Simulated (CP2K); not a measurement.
# C4H5N (3-butenenitrile) at revPBE-D3(BJ)/TZV2P-MOLOPT-PBE-GTH (core potential)

What is the energy change on altering one bond length of C4H5N (3-butenenitrile) at revPBE-D3(BJ)/TZV2P-MOLOPT-PBE-GTH (core potential)? 

The results are computed with CP2K 2026.2.

### Step 1. The system as given

C4H5N: 10 atoms, total charge 0, spin state singlet. SMILES: `C=CCC#N`. Geometry: relaxed at PBE0-D4/def2-TZVP. This is one conformer, not always the lowest.

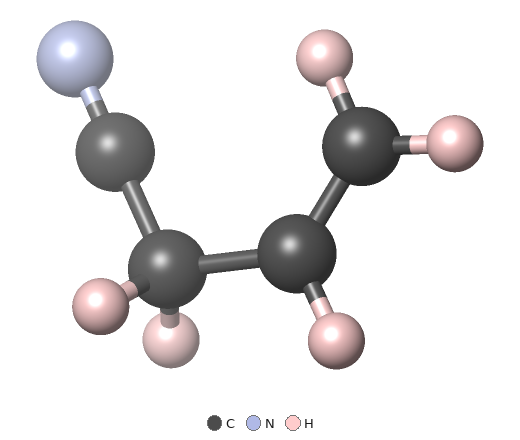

The structure, seen from a chosen angle (carbon dark grey, nitrogen light blue, hydrogen pink).

### Step 2. A single-point energy at revPBE-D3(BJ)/TZV2P-MOLOPT-PBE-GTH (core potential)

Contents of molecule.inp:

```
&GLOBAL
  PROJECT molecule
  RUN_TYPE ENERGY
  PRINT_LEVEL MEDIUM
&END GLOBAL

&FORCE_EVAL
  METHOD Quickstep
  &DFT
    BASIS_SET_FILE_NAME BASIS_MOLOPT_UZH
    POTENTIAL_FILE_NAME POTENTIAL_UZH
    &QS
      METHOD GPW
      EPS_DEFAULT 1.0E-10
    &END QS
    &MGRID
      CUTOFF 400
      REL_CUTOFF 50
      NGRIDS 4
    &END MGRID
    &POISSON
      PERIODIC NONE
      POISSON_SOLVER MULTIPOLE
    &END POISSON
    &SCF
      SCF_GUESS ATOMIC
      EPS_SCF 1.0E-06
      MAX_SCF 150
      ADDED_MOS 10
      &DIAGONALIZATION
        ALGORITHM STANDARD
      &END DIAGONALIZATION
      &MIXING
        METHOD DIRECT_P_MIXING
        ALPHA 0.4
      &END MIXING
    &END SCF
    &XC
      &XC_FUNCTIONAL
        &PBE
          PARAMETRIZATION REVPBE
        &END PBE
      &END XC_FUNCTIONAL
      &VDW_POTENTIAL
        POTENTIAL_TYPE PAIR_POTENTIAL
        &PAIR_POTENTIAL
          TYPE DFTD3(BJ)
          PARAMETER_FILE_NAME dftd3.dat
          REFERENCE_FUNCTIONAL revPBE
          R_CUTOFF 15
        &END PAIR_POTENTIAL
      &END VDW_POTENTIAL
    &END XC
    &PRINT
      &MOMENTS
        PERIODIC F
        REFERENCE COM
        MAX_MOMENT 1
      &END MOMENTS
      &MO ON
        ENERGIES T
        OCCUPATION_NUMBERS T
        NDIGITS 6
        &EACH
          QS_SCF 0
        &END EACH
        ADD_LAST NUMERIC
      &END MO
      &HIRSHFELD OFF
      &END HIRSHFELD
    &END PRINT
  &END DFT
  &SUBSYS
    &CELL
      ABC 10.6 10.8 10.1
      PERIODIC NONE
    &END CELL
    &COORD
      C      4.250700     4.372850     4.211750
      C      5.049000     4.324450     5.264850
      C      6.100000     5.339850     5.612650
      C      6.192100     6.438350     4.666050
      N      6.254400     7.300050     3.908450
      H      4.301600     5.184450     3.493250
      H      3.517500     3.595650     4.035350
      H      4.977500     3.499950     5.968650
      H      5.904900     5.758150     6.606750
      H      7.082500     4.858350     5.676950
    &END COORD
    &KIND C
      BASIS_SET TZV2P-MOLOPT-PBE-GTH-q4
      POTENTIAL GTH-PBE-q4
    &END KIND
    &KIND N
      BASIS_SET TZV2P-MOLOPT-PBE-GTH-q5
      POTENTIAL GTH-PBE-q5
    &END KIND
    &KIND H
      BASIS_SET TZV2P-MOLOPT-PBE-GTH-q1
      POTENTIAL GTH-PBE-q1
    &END KIND
  &END SUBSYS
&END FORCE_EVAL
```

On the command line:

```bash
OMP_NUM_THREADS=1 cp2k.psmp -i molecule.inp -o molecule.out
```

The program printed:

```text
CP2K| version string:                                       CP2K version 2026.2
[...]
 GLOBAL| Method name                                                        CP2K
[...]
 GLOBAL| Run type                                                         ENERGY
[...]
 DFT| Spin restricted Kohn-Sham (RKS) calculation                            RKS
 DFT| Multiplicity                                                             1
[...]
 DFT| Charge                                                                   0
[...]
 FUNCTIONAL| PBE:
[...]
 QS| Method:                                                                 GPW
[...]
 QS| Density cutoff [a.u.]:                                                200.0
[...]
 QS| Relative density cutoff [a.u.]:                                        25.0
[...]
                             - Atoms:                                         10
[...]
                             - Spherical basis functions:                    215
[...]
 Number of electrons:                                                         26
[...]
     1 P_Mix/Diag. 0.40E+00    1.6     0.78243906       -35.0256634990 -3.50E+01
[...]
    15 DIIS/Diag.  0.72E-06    1.8     0.00000077       -35.6961757033 -2.42E-11
  *** SCF run converged in    15 steps ***
[...]
  Overlap energy of the core charge distribution:               0.00001105382442
  Self energy of the core charge distribution:                -85.20589393853311
  Core Hamiltonian energy:                                     26.40031242658675
  Hartree energy:                                              34.39149968063924
  Exchange-correlation energy:                                -11.26296919961393
  Dispersion energy:                                           -0.01913572624424
  Total energy:                                               -35.69617570334086
[...]
                     Mulliken Population Analysis
 #  Atom  Element  Kind  Atomic population                           Net charge
       1     C        1          3.981617                              0.018383
       2     C        1          3.767574                              0.232426
       3     C        1          3.774998                              0.225002
       4     C        1          3.615957                              0.384043
       5     N        2          5.610703                             -0.610703
       6     H        3          1.046476                             -0.046476
       7     H        3          1.020524                             -0.020524
       8     H        3          1.105894                             -0.105894
       9     H        3          1.038118                             -0.038118
      10     H        3          1.038140                             -0.038140
 # Total charge                             26.000000                  0.000000
[...]
  Dipole moment [Debye]
    X= -0.2717401E+00 Y= -0.2940655E+01 Z=  0.2486230E+01  Total=      3.8603926
 ENERGY| Total FORCE_EVAL ( QS ) energy [hartree]            -35.696175703340863
[...]
```

Run time: 28 s. Hardware: 1 thread of Arm Neoverse V1, shared host; peak memory 0.9 GiB.

### Step 3. The distorted shape

Contents of run.inp:

```
&GLOBAL
  PROJECT run
  RUN_TYPE ENERGY
  PRINT_LEVEL MEDIUM
&END GLOBAL

&FORCE_EVAL
  METHOD QUICKSTEP
  &DFT
    BASIS_SET_FILE_NAME BASIS_MOLOPT_UZH
    POTENTIAL_FILE_NAME POTENTIAL_UZH
    CHARGE 0
    MULTIPLICITY 1
    # Quickstep
    &QS
      METHOD GPW
      EPS_DEFAULT 1.0E-10
    &END QS
    &MGRID
      CUTOFF 400
      REL_CUTOFF 50
      NGRIDS 4
    &END MGRID
    &POISSON
      PERIODIC NONE
      POISSON_SOLVER MULTIPOLE
    &END POISSON
    &SCF
      SCF_GUESS ATOMIC
      EPS_SCF 1.0E-06
      MAX_SCF 80
      ADDED_MOS 10
      &DIAGONALIZATION
        ALGORITHM STANDARD
      &END DIAGONALIZATION
      &MIXING
        METHOD PULAY_MIXING
        ALPHA 0.4
        NBUFFER 4
      &END MIXING
    &END SCF
    # exchange and correlation
    &XC
      &XC_FUNCTIONAL
        &PBE
          PARAMETRIZATION REVPBE
        &END PBE
      &END XC_FUNCTIONAL
      &VDW_POTENTIAL
        POTENTIAL_TYPE PAIR_POTENTIAL
        &PAIR_POTENTIAL
          TYPE DFTD3(BJ)
          PARAMETER_FILE_NAME dftd3.dat
          REFERENCE_FUNCTIONAL revPBE
          R_CUTOFF 15
        &END PAIR_POTENTIAL
      &END VDW_POTENTIAL
    &END XC
    # extra output
    &PRINT
      &MOMENTS
        PERIODIC F
        REFERENCE COM
        MAX_MOMENT 1
      &END MOMENTS
      &MO ON
        ENERGIES T
        OCCUPATION_NUMBERS T
        NDIGITS 6
        &EACH
          QS_SCF 0
        &END EACH
        ADD_LAST NUMERIC
      &END MO
      &HIRSHFELD OFF
      &END HIRSHFELD
    &END PRINT
  &END DFT
  &SUBSYS
    # vacuum box
    &CELL
      ABC [angstrom] 10.6 10.8 10.3
      PERIODIC NONE
    &END CELL
    &COORD
      C      4.250700     4.372850     4.419531
      C      5.049000     4.324450     5.472631
      C      6.100000     5.339850     5.820431
      C      6.192100     6.438350     4.873831
      N      6.254400     7.300050     4.116231
      H      4.316871     5.427944     3.485469
      H      3.517500     3.595650     4.243131
      H      4.977500     3.499950     6.176431
      H      5.904900     5.758150     6.814531
      H      7.082500     4.858350     5.884731
    &END COORD
    &KIND C
      BASIS_SET TZV2P-MOLOPT-PBE-GTH-q4
      POTENTIAL GTH-PBE-q4
    &END KIND
    &KIND N
      BASIS_SET TZV2P-MOLOPT-PBE-GTH-q5
      POTENTIAL GTH-PBE-q5
    &END KIND
    &KIND H
      BASIS_SET TZV2P-MOLOPT-PBE-GTH-q1
      POTENTIAL GTH-PBE-q1
    &END KIND
  &END SUBSYS
&END FORCE_EVAL
```

On the command line:

```bash
OMP_NUM_THREADS=1 cp2k.psmp run.inp > run.out
```

The program printed, shortened:

```text
CP2K| version string:                                       CP2K version 2026.2
[...]
 GLOBAL| Method name                                                        CP2K
[...]
 GLOBAL| Run type                                                         ENERGY
[...]
 DFT| Spin restricted Kohn-Sham (RKS) calculation                            RKS
 DFT| Multiplicity                                                             1
[...]
 DFT| Charge                                                                   0
[...]
 FUNCTIONAL| PBE:
[...]
 QS| Method:                                                                 GPW
[...]
 QS| Density cutoff [a.u.]:                                                200.0
[...]
 QS| Relative density cutoff [a.u.]:                                        25.0
[...]
                             - Atoms:                                         10
[...]
                             - Spherical basis functions:                    215
[...]
 Number of electrons:                                                         26
[...]
     1 NoMix/Diag. 0.40E+00    1.6     0.78528100       -34.9890448432 -3.50E+01
[...]
    30 Pulay/Diag. 0.40E+00    2.0     0.00000087       -35.6601154615 -2.68E-06
  *** SCF run converged in    30 steps ***
[...]
  Overlap energy of the core charge distribution:               0.00001068741645
  Self energy of the core charge distribution:                -85.20589393853311
  Core Hamiltonian energy:                                     26.16223297711763
  Hartree energy:                                              34.57649954572216
  Exchange-correlation energy:                                -11.17335437697623
  Dispersion energy:                                           -0.01961035626570
  Total energy:                                               -35.66011546151881
[...]
                     Mulliken Population Analysis
 #  Atom  Element  Kind  Atomic population                           Net charge
       1     C        1          4.014109                             -0.014109
       2     C        1          3.822939                              0.177061
       3     C        1          3.774162                              0.225838
[...]
  Dipole moment [Debye]
    X= -0.2298203E+00 Y= -0.2996136E+01 Z=  0.2590343E+01  Total=      3.9673072
 ENERGY| Total FORCE_EVAL ( QS ) energy [hartree]            -35.660115461518814
[...]
```

It took 60 s on 1 thread of Arm Neoverse V1, shared host; peak memory 1.2 GiB.

### Step 4. Results

Level: revPBE-D3(BJ)/TZV2P-MOLOPT-PBE-GTH (core potential).

```
                                                         quantity          value
                                        first shape: total energy   -35.69618 Eh
                                       first shape: dipole moment         3.86 D
                                         first shape: HOMO energy       -6.87 eV
                                         first shape: LUMO energy       -1.12 eV
                                       first shape: HOMO–LUMO gap        5.76 eV
                                   first shape: dispersion energy  -50.24 kJ/mol
                                    distorted shape: total energy   -35.66012 Eh
                                   distorted shape: dipole moment         3.97 D
                                     distorted shape: HOMO energy       -6.90 eV
                                     distorted shape: LUMO energy       -1.11 eV
                                   distorted shape: HOMO–LUMO gap        5.79 eV
                               distorted shape: dispersion energy  -51.49 kJ/mol
energy change with the C1–H6 bond stretched from 1.085 to 1.411 Å       0.981 eV
```

In words: With the C1–H6 bond stretched from 1.085 to 1.411 Å the energy rises by 0.98 eV (22.6 kcal/mol). The first shape isn't relaxed at this level, so the change isn't measured from a minimum.
